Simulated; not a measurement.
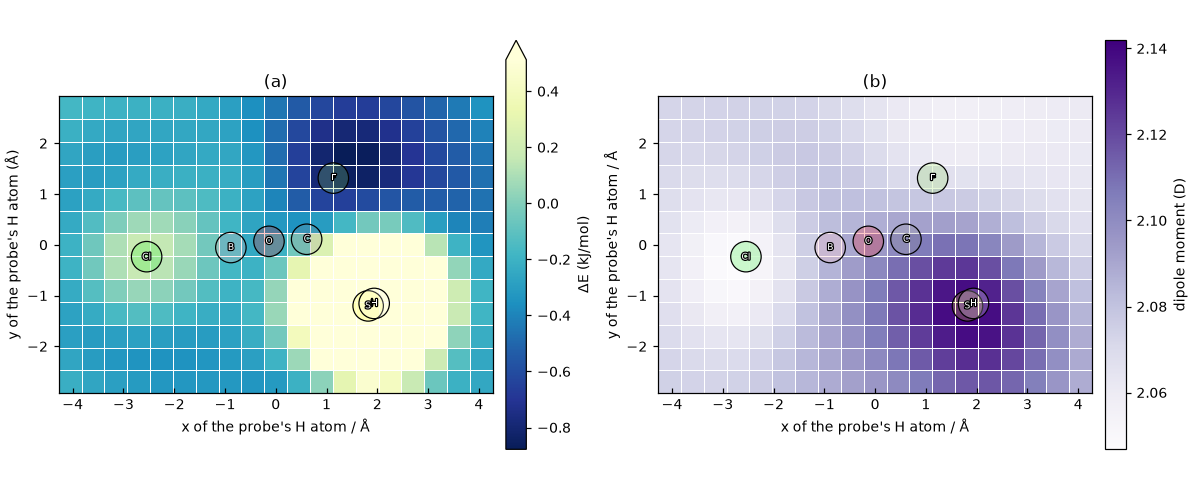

CHBClFOS (SMILES FC1(S)OB1Cl) with the probe H2. The probe is moved over a plane parallel to the molecule's main plane, 3.67 Å above it. Coordinates scanned: (1) x of the probe's H atom; (2) y of the probe's H atom. Nothing is relaxed (molecule and probe rigid, the probe upright with H nearest the plane). Grid: 19 × 13 points. Points are written as (first, second). Energies: kJ/mol, counted from molecule and probe far apart, each relaxed in its own basis (no counterpoise correction). These are results of RHF/def2-SVPD, not measurements.

Panel (a) is the energy and panel (b) the computed dipole moment on the same grid.

The picture shows one coloured cell a grid point, labelled circles for the molecule's atoms, projected on the plane, one colour for all values above the top of the scale.

Q: How does the dipole moment vary over the map, and what is it at the lowest grid point?

A: Leaving out the highest fifth of the energies, it runs from 2.05 D at (−3.15 Å, −0.45 Å) to 2.11 D at (0.45 Å, −2.25 Å). At the lowest grid point, (1.35 Å, 1.80 Å), it is 2.06 D.

Time and hardware: the run behind this (9 atoms in its input) needed 30 min of wall time on one thread of Arm Neoverse V2. Command: `dft run input.yaml --threads 1 --pin off --max-ram 2560MiB --backend cpu --events-out ev --progress --plain --runs-dir out`. The host was shared, so the time is rough. The program was a development build.
